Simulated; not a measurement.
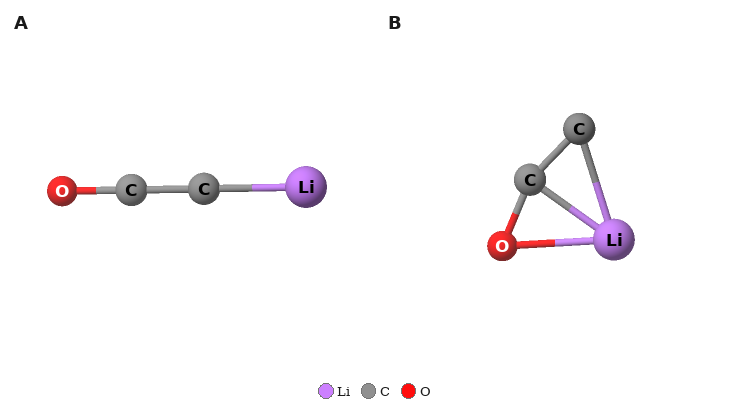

2 stationary structures of one formula. Charge −1, singlet. Geometries: PBE0-D4/def2-TZVPD. Electronic energies: B3LYP-D4/def2-TZVPPD, without zero-point energy. No frequency run is at hand to confirm each as a minimum.

> Which structure is the most stable?

A is lowest (C∞v); B lies 6.0 kcal/mol above it (Cs).

Give E(B) − E(A) in kcal/mol at these levels too: PBE0-D4/def2-TZVPPD; RHF-CCSD(T) (frozen core)/def2-TZVPPD; ωB97M-V/def2-TZVPPD; PBE0-D4/def2-TZVPD; PBE-D4/def2-TZVPPD; r2SCAN-D4/def2-TZVPPD; B3LYP-D4/def2-TZVPPD.

```tsv
level	E(B) − E(A) (kcal/mol)
PBE0-D4/def2-TZVPPD	+4.9
RHF-CCSD(T) (frozen core)/def2-TZVPPD	+1.9
ωB97M-V/def2-TZVPPD	+1.7
PBE0-D4/def2-TZVPD	+5.1
PBE-D4/def2-TZVPPD	+7.0
r2SCAN-D4/def2-TZVPPD	+6.0
B3LYP-D4/def2-TZVPPD	+6.0
```

Run times: 14 timed runs behind this (inputs of 4 atoms) needed 1.3 to 20 s of wall time each (median 5.8 s), on 2 threads of Arm Neoverse V2. The hosts were shared with other jobs. The program was a development build.
